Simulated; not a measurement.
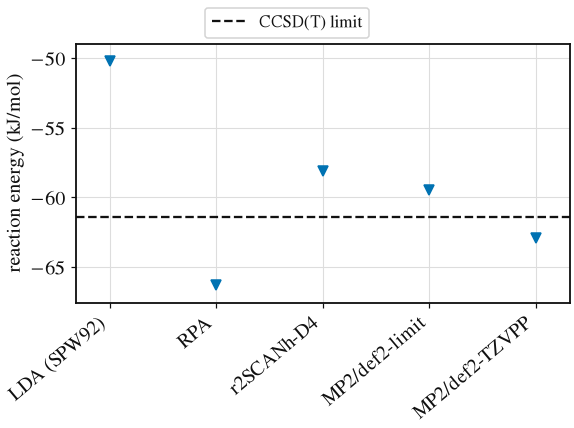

Electronic reaction energy of C₂H₉BSSi (CCBS[SiH3]) + SnHOCl ([OH][Sn][Cl]) [singlet] → SnSiH₃OCl ([SiH3][O][Sn][Cl]) [singlet] + C₂H₇BS (CCBS) (SMILES in brackets) at several levels (functionals in def2-TZVPP unless a basis is named), isolated molecules at PBE0-D4 triple-zeta geometries, minima by their frequencies, no zero-point or thermal terms. The line is frozen-core CCSD(T) at the basis limit (MP2 extrapolated from triple and quadruple zeta, plus CCSD(T) less MP2 in a smaller set). RPA holds a correlation term that converges slowly with the basis, so part of the distance to the limit is basis error. The distance of MP2/def2-TZVPP to the limit includes basis error. Core potentials past Kr.

**Which level comes closest to the line (CCSD(T) limit), and which misses most?**

Closest MP2/def2-TZVPP (−62.9 kJ/mol), against −61.4 kJ/mol; farthest LDA (SPW92) (−50.2 kJ/mol).

**What range do the values span, the line included?**

From −66.3 kJ/mol (RPA) to −50.2 kJ/mol (LDA (SPW92)).

Known limits of this run: outer-core shells are correlated without core-valence functions, which makes the correlated values less sure; spin-orbit coupling is left out, and with Sn it can shift these values; one conformer of each flexible molecule.
